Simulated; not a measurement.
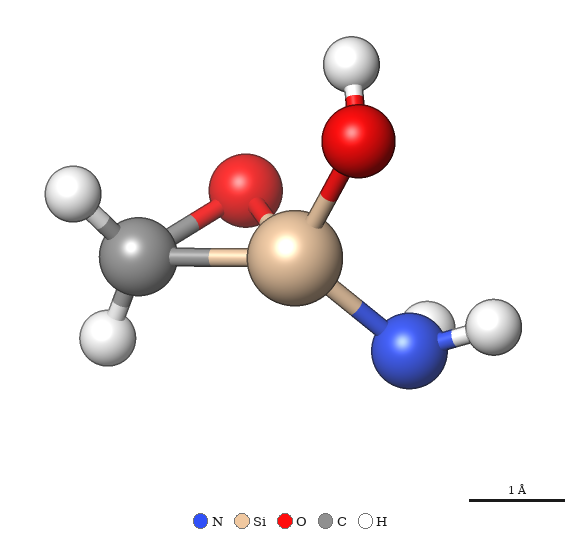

This is the input geometry for a relaxation of CH5NO2Si (coarse preliminary run). Style: ball-and-stick. Shown at a tilt.

The start comes from a force field.

Computed with RKS PBE-D4/def2-SVP.

Input file:
```yaml
crystal:
  periodic: [false, false, false]
  atoms:
    - {symbol: N, position_ang: [0.143000, 1.361400, 0.968800]}
    - {symbol: Si, position_ang: [0.338000, -0.122200, 0.326500]}
    - {symbol: O, position_ang: [-0.319600, -1.201600, 1.361900]}
    - {symbol: C, position_ang: [0.655400, -0.405000, -1.444000]}
    - {symbol: O, position_ang: [-0.710400, -0.114700, -0.971800]}
    - {symbol: H, position_ang: [-0.195600, 1.318100, 1.923900]}
    - {symbol: H, position_ang: [-0.680500, 1.805100, 0.477000]}
    - {symbol: H, position_ang: [-1.053200, -1.621400, 1.047500]}
    - {symbol: H, position_ang: [0.791100, -1.413300, -1.709400]}
    - {symbol: H, position_ang: [1.115000, 0.342400, -1.977500]}
basis:
  gaussian: {orbitals: def2-SVP}
hamiltonian: {xc: pbe, dispersion: d4}
relax: {f_tol: 0.03, max_steps: 200}
```

Run as
```bash
dft run in.yaml --threads 4 --pin off --events-out ev --progress --plain --max-ram 10444MiB
```

> What does the optimiser find from here?

After 9 accepted moves (10 points after the start) the energy has fallen by 141.0 kJ/mol. Largest force component: 4.2 eV/Å at the start, 0.023 eV/Å at the end. The line search rejected the trial step at point 5 of the run, counted from 0. H7 moves most after the best rigid fit: 0.79 Å. Largest moves by element: H 0.79 Å, Si 0.49 Å, O 0.36 Å, N 0.22 Å, C 0.09 Å. Some distances before and after: C4–H10 1.027 → 1.109 Å, N1–Si2 1.628 → 1.706 Å, O3–H8 0.902 → 0.972 Å, C4–H9 1.051 → 1.110 Å. Bond angles that change, for instance: N1–Si2–O5 103.2° → 121.1°, O3–Si2–O5 104.1° → 120.3°, Si2–N1–H7 107.0° → 121.9°.

Step by step:

```
step  E − E(0), kJ/mol  largest force component, eV/Å      note
   0              0.00                         4.2296          
   1            -98.92                         1.5224          
   2           -124.67                         0.9503          
   3           -132.56                         0.9388          
   4           -136.00                         0.9750          
   5           -135.39                         1.9789  rejected
   6           -138.91                         0.7193          
   7           -140.60                         0.1368          
   8           -140.87                         0.1339          
   9           -140.95                         0.0860          
  10           -140.96                         0.0232
```

The structure at the end:

```xyz
10

N    -0.0513    1.4041    1.0639
Si   -0.1393   -0.0808    0.2288
O    -0.4804   -1.2038    1.4117
C     0.6208   -0.4563   -1.3838
O    -0.8791   -0.1862   -1.2803
H    -0.3299    1.4689    2.0428
H    -0.0738    2.2992    0.5763
H    -0.5712   -2.1156    1.0862
H     0.8436   -1.4831   -1.7411
H     1.1439    0.3023   -2.0016
```

The end point in the same view:

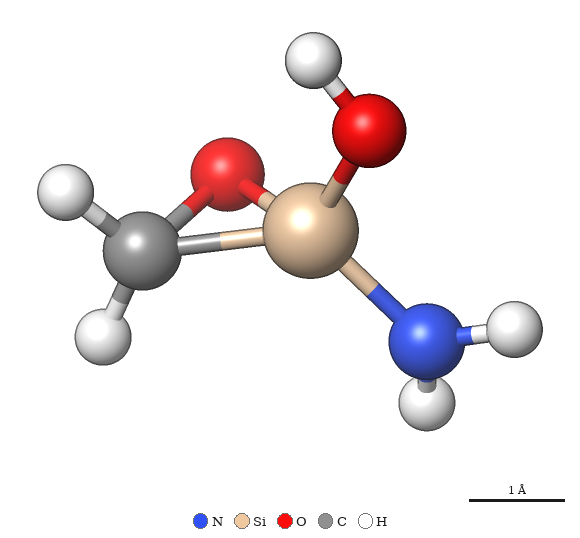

The run behind this (10 atoms in its input) took 12 s on 4 threads of Intel Xeon Platinum 8375C. The host was shared with other jobs. The program was a development build.
